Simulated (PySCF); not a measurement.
```xyz
7

Bi   -0.9921   -0.2665    0.2665
Cl    0.3446    1.7193    0.9451
Cl   -0.0032   -1.8753    1.8753
Cl    0.3446   -0.9451   -1.7193
O    -1.5216    1.6038   -1.6038
H    -0.9718    2.3076   -1.2274
H    -0.9718    1.2274   -2.3076
```

Core potentials replace the inner electrons of Bi.

Computed with PySCF, RKS PBE0, Bi def2-SVP with ECP60, Cl def2-SVP, O def2-SVP, H def2-SVP; non-relativistic Hamiltonian with scalar-relativistic core potentials where named; density fitting.

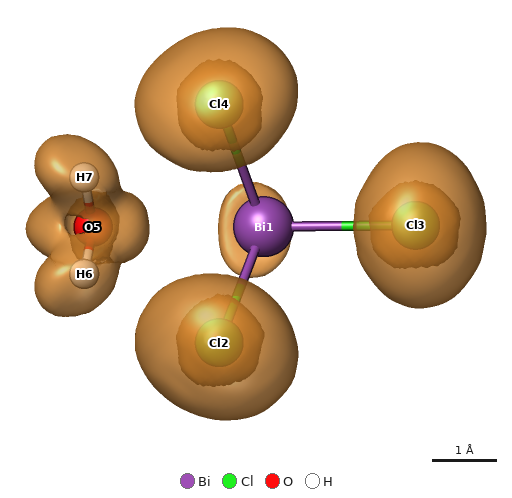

BiCl3···H2O (Bi(Cl)3(H2O)). Isosurface of the ELF at 0.75 (orange), seen across its widest extent. Core shells and regions of very low density are left out.

Q: What do the ELF domains correspond to?

A: The ELF exceeds this value in one lobe on Bi, pointing away from the bonds (lone pairs), three regions wrapped around Cl (the valence shell of each) and one joined region spread over several atoms (H, O), in which their bonds and any lone pairs are merged.

Values along some short contacts:
Bi1···O5 (2.70 Å): the ELF dips to about 0.15 between them. Bi–Cl (2.48 Å): the ELF peaks at about 0.80 in the valence shell of Cl, 0.8 Å from its nucleus, and drops to about 0.20 between the two atoms.

Time and hardware: the PySCF run behind this (7 atoms in its input) needed 15 s of wall time on 2 threads of Arm Neoverse V1. The host was shared with other jobs.
